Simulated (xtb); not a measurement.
**Molecular dynamics of C₂H₃FSSi**

C₂H₃FSSi, SMILES F[SiH]1CC1=S, computed with GFN2-xTB (xtb 6.7.1 later snapshot).

The geometry was optimised with GFN2-xTB.

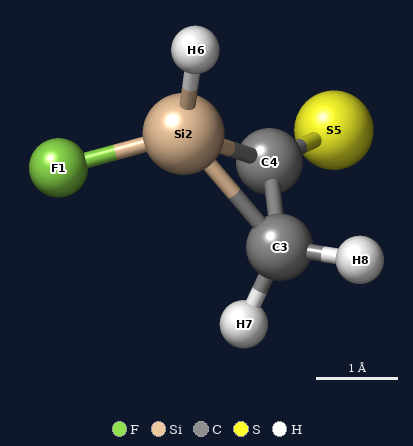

The starting structure (ball-and-stick view, seen at a tilt; atoms are numbered from 1 in the order of the input). Bond lengths as drawn: C–C 1.51 Å, C–H 1.08 to 1.09 Å, C–S 1.61 Å, C–Si 1.87 to 1.90 Å, F–Si 1.61 Å and H–Si 1.43 Å.

### The input (coord)
```
$coord
     -3.139402010841      0.739714394224      2.978397345023  f
     -0.625990676044      1.410982908213      1.407845962846  si
      0.993901455247     -1.448909711534     -0.017820117355  c
     -0.368572183347      0.195397681286     -1.899325933339  c
     -0.452816173983      0.420653035342     -4.929634055005  s
      0.475303914866      3.651158742651      2.465317804926  h
      0.112268629064     -3.272325346447      0.315811029947  h
      3.005288147776     -1.696671703734     -0.320592037043  h
$end
```

### File xtb.inp
```
$md
   temp=300
   time=0.2
   step=0.1
   dump=20
   hmass=1
   shake=0
   nvt=false
$end
```

Launch command:
```bash
xtb coord --input xtb.inp --gfn2 --md --parallel 1 > xtb.out 2> xtb.err
```

### Output
```
* xtb version 6.7.1
   ID    Z sym.   atoms
    1    9 f      1
    2   14 si     2
    3    6 c      3, 4
    4   16 s      5
    5    1 h      6-8

           -------------------------------------------------
          |                Calculation Setup                |
           -------------------------------------------------

          program call               : xtb coord --input xtb.inp --gfn2 --md --parallel 1
          coordinate file            : coord
          omp threads                :                     1

           -------------------------------------------------
          |                 G F N 2 - x T B                 |
           -------------------------------------------------

      * Hamiltonian:
        H0-scaling (s, p, d)           1.850000    2.230000    2.230000
        zeta-weighting                 0.500000
      * Dispersion:
        s8                             2.700000
        a1                             0.520000
        a2                             5.000000
        s9                             5.000000
      * Repulsion:
        kExp                           1.500000    1.000000
        rExp                           1.000000
      * Coulomb:
        alpha                          2.000000
        third order                    shell-resolved
        anisotropic                    true
        a3                             3.000000
        a5                             4.000000
        cn-shift                       1.200000
        cn-exp                         4.000000
        max-rad                        5.000000

          ...................................................
          :                      SETUP                      :
          :.................................................:
          :  # basis functions                  35          :
          :  # atomic orbitals                  33          :
          :  # shells                           15          :
          :  # electrons                        28          :
          :  max. iterations                   250          :
          :  Hamiltonian                  GFN2-xTB          :
          :  restarted?                      false          :
          :  GBSA solvation                  false          :
          :  PC potential                    false          :
          :  electronic temp.          300.0000000     K    :
          :  accuracy                    1.0000000          :
          :  -> integral cutoff          0.2500000E+02      :
          :  -> integral neglect         0.1000000E-07      :
          :  -> SCF convergence          0.1000000E-05 Eh   :
          :  -> wf. convergence          0.1000000E-03 e    :
          :  Broyden damping             0.4000000          :
          :  net charge                          0          :
          :  unpaired electrons                  0          :
          ...................................................

 iter      E             dE          RMSdq      gap      omega  full diag
   1    -15.5252670 -0.155253E+02  0.633E+00    1.33       0.0  T
   2    -15.5849025 -0.596356E-01  0.328E+00    1.10       1.0  T
   3    -15.5967360 -0.118334E-01  0.226E+00    1.14       1.0  T
   4    -15.6085524 -0.118164E-01  0.786E-01    0.99       1.0  T
   5    -15.6087501 -0.197657E-03  0.424E-01    1.02       1.0  T
   6    -15.6089117 -0.161602E-03  0.131E-01    1.00       1.0  T
   7    -15.6088944  0.172770E-04  0.107E-01    1.01       1.0  T
   8    -15.6089301 -0.357393E-04  0.492E-02    1.00       1.0  T
   9    -15.6089349 -0.476147E-05  0.131E-02    1.01       2.7  T
  10    -15.6089354 -0.529009E-06  0.445E-03    1.01       8.0  T
  11    -15.6089354 -0.134134E-07  0.170E-03    1.01      20.7  T
  12    -15.6089354 -0.411148E-08  0.581E-04    1.01      60.8  T
  13    -15.6089354 -0.118703E-09  0.284E-04    1.01     124.7  T

   *** convergence criteria satisfied after 13 iterations ***

         #    Occupation            Energy/Eh            Energy/eV
      -------------------------------------------------------------
         1        2.0000           -0.8732974             -23.7636
       ...           ...                  ...                  ...
         8        2.0000           -0.5223446             -14.2137
         9        2.0000           -0.5047617             -13.7353
        10        2.0000           -0.4895511             -13.3214
        11        2.0000           -0.4595573             -12.5052
        12        2.0000           -0.4299524             -11.6996
        13        2.0000           -0.3969388             -10.8013
        14        2.0000           -0.3479346              -9.4678 (HOMO)
        15                         -0.3108989              -8.4600 (LUMO)
        16                         -0.2290231              -6.2320
        17                         -0.1743404              -4.7440
        18                         -0.1672494              -4.5511
        19                         -0.1391640              -3.7868
       ...                                ...                  ...
        33                          0.9565091              26.0279
      -------------------------------------------------------------
                  HL-Gap            0.0370357 Eh            1.0078 eV
             Fermi-level           -0.3294167 Eh           -8.9639 eV

 SCC (total)                   0 d,  0 h,  0 min,  0.005 sec
 SCC setup                      ...        0 min,  0.000 sec (  1.187%)
 Dispersion                     ...        0 min,  0.000 sec (  0.596%)
 classical contributions        ...        0 min,  0.000 sec (  0.105%)
 integral evaluation            ...        0 min,  0.001 sec ( 13.542%)
 iterations                     ...        0 min,  0.003 sec ( 61.579%)
 molecular gradient             ...        0 min,  0.001 sec ( 21.863%)
 printout                       ...        0 min,  0.000 sec (  0.941%)

         :::::::::::::::::::::::::::::::::::::::::::::::::::::
         ::                     SUMMARY                     ::
         :::::::::::::::::::::::::::::::::::::::::::::::::::::
         :: total energy             -15.477278201345 Eh    ::
         :: gradient norm              0.000041742497 Eh/a0 ::
         :: HOMO-LUMO gap              1.007791568424 eV    ::
         ::.................................................::
         :: SCC energy               -15.608931758682 Eh    ::
         :: -> isotropic ES            0.029077324920 Eh    ::
         :: -> anisotropic ES         -0.000231254099 Eh    ::
         :: -> anisotropic XC          0.006648654606 Eh    ::
         :: -> dispersion             -0.005173221335 Eh    ::
         :: repulsion energy           0.131653557337 Eh    ::
         :: add. restraining           0.000000000000 Eh    ::
         :: total charge              -0.000000000000 e     ::
         :::::::::::::::::::::::::::::::::::::::::::::::::::::

           -------------------------------------------------
          |                Property Printout                |
           -------------------------------------------------

    * Orbital Energies and Occupations

         #    Occupation            Energy/Eh            Energy/eV
      -------------------------------------------------------------
         1        2.0000           -0.8732974             -23.7636
         2        2.0000           -0.7153862             -19.4666
         3        2.0000           -0.7058429             -19.2070
         4        2.0000           -0.5953305             -16.1998
         5        2.0000           -0.5547898             -15.0966
         6        2.0000           -0.5334719             -14.5165
         7        2.0000           -0.5313239             -14.4581
         8        2.0000           -0.5223446             -14.2137
         9        2.0000           -0.5047617             -13.7353
        10        2.0000           -0.4895511             -13.3214
        11        2.0000           -0.4595573             -12.5052
        12        2.0000           -0.4299524             -11.6996
        13        2.0000           -0.3969388             -10.8013
        14        2.0000           -0.3479346              -9.4678 (HOMO)
        15                         -0.3108989              -8.4600 (LUMO)
        16                         -0.2290231              -6.2320
        17                         -0.1743404              -4.7440
        18                         -0.1672494              -4.5511
        19                         -0.1391640              -3.7868
        20                         -0.0924035              -2.5144
        21                         -0.0623874              -1.6976
        22                         -0.0188624              -0.5133
        23                          0.0073021               0.1987
        24                          0.0092361               0.2513
        25                          0.0717474               1.9523
       ...                                ...                  ...
        33                          0.9565091              26.0279
      -------------------------------------------------------------
                  HL-Gap            0.0370357 Eh            1.0078 eV
             Fermi-level           -0.3294167 Eh           -8.9639 eV

     #   Z          covCN         q      C6AA      α(0)
     1   9          0.705    -0.246    11.728     4.044
     2  14          3.389     0.516   107.440    20.461
     3   6          3.711    -0.167    23.889     6.985
     4   6          2.831    -0.003    28.099     8.686
     5  16          0.990    -0.207   147.882    20.568
     6   1          0.925    -0.025     3.530     2.938
     7   1          0.925     0.075     2.028     2.227
     8   1          0.925     0.056     2.244     2.343

 Mol. C6AA /au·bohr⁶  :       1643.410985
 Mol. C8AA /au·bohr⁸  :      65589.574969
 Mol. α(0) /au        :         68.251912

Wiberg/Mayer (AO) data.
largest (>0.10) Wiberg bond orders for each atom

 ---------------------------------------------------------------------------
     #   Z sym  total        # sym  WBO       # sym  WBO       # sym  WBO
 ---------------------------------------------------------------------------
     1   9      1.227 --     2      1.105
     2  14      3.836 --     1      1.105     3      0.878     6      0.858
                             4      0.856     5      0.117
     3   6      3.955 --     4      1.042     8      0.955     7      0.936
                             2      0.878
     4   6      3.874 --     5      1.879     3      1.042     2      0.856
     5  16      2.124 --     4      1.879     2      0.117
     6   1      0.999 --     2      0.858
     7   1      0.994 --     3      0.936
     8   1      0.997 --     3      0.955
 ---------------------------------------------------------------------------

Topologies differ in total number of bonds
Writing topology from bond orders to xtbtopo.mol

molecular dipole:
                 x           y           z       tot (Debye)
 q only:        0.543       0.267       0.967
   full:        0.671       0.204       1.057       3.223
molecular quadrupole (traceless):
                xx          xy          yy          xz          yz          zz
 q only:        0.672       0.055       5.268       1.950       0.956      -5.940
  q+dip:        0.394       0.213       7.235       2.084       2.579      -7.629
   full:        0.962       0.835       6.646       2.053       2.178      -7.608

           -------------------------------------------------
          | TOTAL ENERGY              -15.477278201345 Eh   |
          | GRADIENT NORM               0.000041742497 Eh/α |
          | HOMO-LUMO GAP               1.007791568424 eV   |
           -------------------------------------------------
           -------------------------------------------------
          |               Molecular Dynamics                |
           -------------------------------------------------
 trajectories on xtb.trj or xtb.trj.<n>

 MD time /ps        :    0.20
 dt /fs             :    0.10
 SCC accuracy       :    2.00
 temperature /K     :  300.00
 max steps          :  2000
 block length (av.) :  5000
 dumpstep(trj) /fs  :   20.00   200
 dumpstep(coords)/fs: 1000.00 10000
 H atoms mass (amu) :     1
 # deg. of freedom  :    24
 SHAKE off
         time (ps)    <Epot>      Ekin   <T>   T     Etot       error
      0    0.00      0.00000   0.0485    0.    0.   -15.42883    0.0000
    200    0.02    -15.38238   0.0114  547.  301.   -15.43835   -0.0000
    400    0.04    -15.42048   0.0137  541.  361.   -15.43829   -0.0001
    600    0.06    -15.43266   0.0154  524.  404.   -15.43829   -0.0001
    800    0.08    -15.43877   0.0322  516.  846.   -15.43874    0.0003
   1000    0.10    -15.44278   0.0241  520.  635.   -15.43839   -0.0000
   1200    0.12    -15.44533   0.0178  519.  469.   -15.43865    0.0002
   1400    0.14    -15.44703   0.0065  516.  170.   -15.43910    0.0007
   1600    0.16    -15.44812   0.0188  508.  496.   -15.43817   -0.0003
   1800    0.18    -15.44902   0.0227  504.  598.   -15.43858    0.0001
 average properties
 Epot               :  -15.450070650287428
 Epot (accurate SCC):  -15.457735332793334
 Ekin               :   1.9338394712731490E-002
 Etot               :  -15.430732255574696
 T                  :   508.88231882584807
 normal exit of md()

------------------------------------------------------------------------
------------------------------------------------------------------------
 total:
 *  cpu-time:     0 d,  0 h,  0 min,  6.244 sec
 * ratio c/w:     1.000 speedup
 SCF:
 *  cpu-time:     0 d,  0 h,  0 min,  0.005 sec
 * ratio c/w:     1.000 speedup
 MD:
 *  cpu-time:     0 d,  0 h,  0 min,  6.233 sec
 * ratio c/w:     1.000 speedup
```

### Standard error
```
normal termination of xtb
```

### Trajectory as extended XYZ (Å, eV, eV/Å), 10 frames, from step=0 to step=9
```
8
Properties=species:S:1:pos:R:3 step=0 time_fs=0.0 energy=-421.15819
F    -1.6613    0.3914    1.5761
Si   -0.3313    0.7467    0.7450
C     0.5260   -0.7667   -0.0094
C    -0.1950    0.1034   -1.0051
S    -0.2396    0.2226   -2.6086
H     0.2515    1.9321    1.3046
H     0.0594   -1.7316    0.1671
H     1.5903   -0.8978   -0.1696
8
Properties=species:S:1:pos:R:3 step=1 time_fs=20.0 energy=-420.41037
F    -1.7506    0.4842    1.5650
Si   -0.3370    0.6759    0.7910
C     0.6734   -0.7365   -0.1246
C    -0.1331    0.1580   -1.0086
S    -0.2685    0.1983   -2.6041
H     0.4749    1.8124    1.5909
H     0.0687   -1.7329    0.1573
H     1.6707   -0.7619   -0.2030
8
Properties=species:S:1:pos:R:3 step=2 time_fs=40.0 energy=-420.46999
F    -1.7627    0.5545    1.5055
Si   -0.3143    0.6044    0.8167
C     0.6592   -0.7391   -0.0068
C    -0.0649    0.2050   -1.0085
S    -0.3119    0.1969   -2.6175
H     0.2379    1.5916    1.4787
H     0.5810   -1.7579   -0.4199
H     1.7310   -0.3345   -0.0897
8
Properties=species:S:1:pos:R:3 step=3 time_fs=60.0 energy=-420.51554
F    -1.7998    0.5696    1.4447
Si   -0.3327    0.5924    0.8082
C     0.7419   -0.7310   -0.1077
C     0.0319    0.2072   -1.0096
S    -0.3538    0.2008   -2.5583
H     0.5469    1.6617    1.6001
H     0.5022   -1.7138   -0.0322
H     1.9084   -0.6419    0.1211
8
Properties=species:S:1:pos:R:3 step=4 time_fs=80.0 energy=-420.98451
F    -1.8069    0.5384    1.3659
Si   -0.3015    0.6296    0.7673
C     0.7451   -0.7881   -0.0564
C     0.1001    0.2444   -0.9654
S    -0.3977    0.2053   -2.5042
H     0.3353    1.5550    1.7105
H     0.5949   -1.8472   -0.3046
H     1.8354   -0.7589    0.0448
8
Properties=species:S:1:pos:R:3 step=5 time_fs=100.0 energy=-420.75640
F    -1.7809    0.4730    1.2503
Si   -0.2642    0.6713    0.7951
C     0.6604   -0.7555   -0.0375
C     0.1959    0.2020   -0.9719
S    -0.4418    0.2113   -2.4755
H     0.3901    1.5086    1.7620
H     0.5083   -1.9185   -0.2661
H     1.6064   -0.6477    0.3041
8
Properties=species:S:1:pos:R:3 step=6 time_fs=120.0 energy=-420.59245
F    -1.7818    0.4100    1.1417
Si   -0.2254    0.7209    0.7898
C     0.6790   -0.8319   -0.0043
C     0.1625    0.2693   -0.9326
S    -0.4657    0.2107   -2.4460
H     0.5032    1.5259    1.9624
H     0.0934   -1.8052    0.0825
H     1.7817   -0.8470    0.1488
8
Properties=species:S:1:pos:R:3 step=7 time_fs=140.0 energy=-420.29516
F    -1.7288    0.3861    1.0431
Si   -0.1832    0.7340    0.8442
C     0.5847   -0.7999    0.0362
C     0.1065    0.2069   -0.9533
S    -0.4713    0.2130   -2.4195
H     0.1495    1.6447    1.7245
H     0.2341   -1.6892   -0.2735
H     1.7861   -0.7009    0.0011
8
Properties=species:S:1:pos:R:3 step=8 time_fs=160.0 energy=-420.60676
F    -1.7499    0.3835    1.0150
Si   -0.1692    0.7246    0.8719
C     0.6410   -0.8184    0.0312
C     0.0684    0.2433   -0.9556
S    -0.4843    0.2170   -2.4496
H     0.3831    1.8592    1.8844
H     0.2434   -1.8030    0.1936
H     1.7477   -0.8324    0.1831
8
Properties=species:S:1:pos:R:3 step=9 time_fs=180.0 energy=-420.72312
F    -1.7544    0.4209    1.0745
Si   -0.2031    0.7071    0.8377
C     0.6863   -0.7649    0.0286
C     0.0779    0.2154   -0.9274
S    -0.4695    0.2157   -2.4487
H     0.3356    1.5144    1.7903
H     0.2651   -1.8731    0.0051
H     1.6790   -0.9008   -0.0381
```

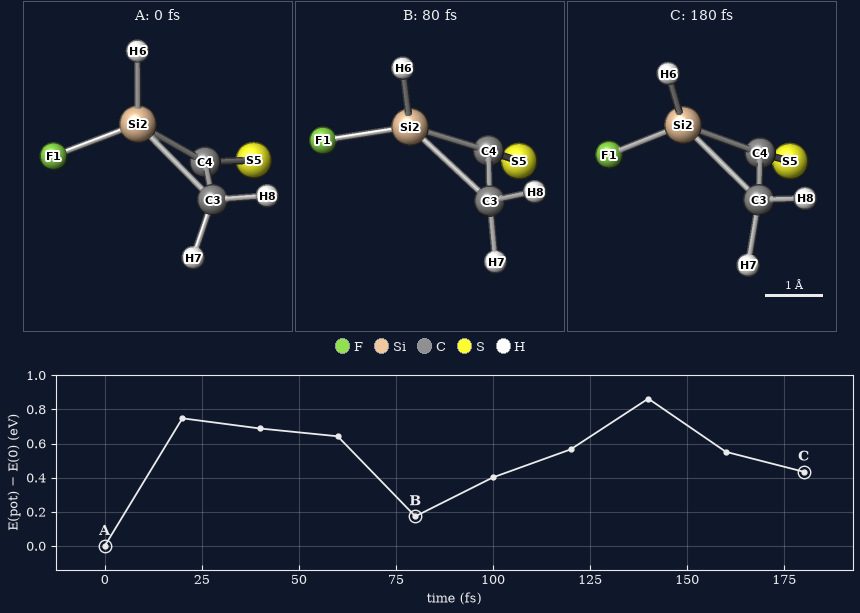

Frames of the molecular dynamics (ball-and-stick, seen at a tilt) above the curves, on which the letters mark them. The trajectory kept here has 10 frames over 180 fs. The potential energy ends 0.435 eV above its first value. After an unweighted best fit of the last frame on the first, the root-mean-square displacement is 0.31 Å, and F1 has moved furthest (0.54 Å).

### Summary

```json
{"quantity": "outcome", "value": "finished"}
{"quantity": "trajectory", "value": "10 frames kept, 180 fs"}
{"quantity": "electrons treated", "value": "28"}
{"quantity": "potential energy (first step)", "value": "−15.477278 hartree"}
{"quantity": "dispersion energy (first step)", "value": "−0.005173 hartree"}
{"quantity": "basis functions (first step)", "value": "35"}
{"quantity": "hardware", "value": "1 thread of Arm Neoverse V2, 24 GiB of memory available, shared host"}
{"quantity": "wall time", "value": "6.3 s"}
{"quantity": "peak memory", "value": "0.073 GiB"}
```

### Remarks

So short a trajectory is not equilibrated.
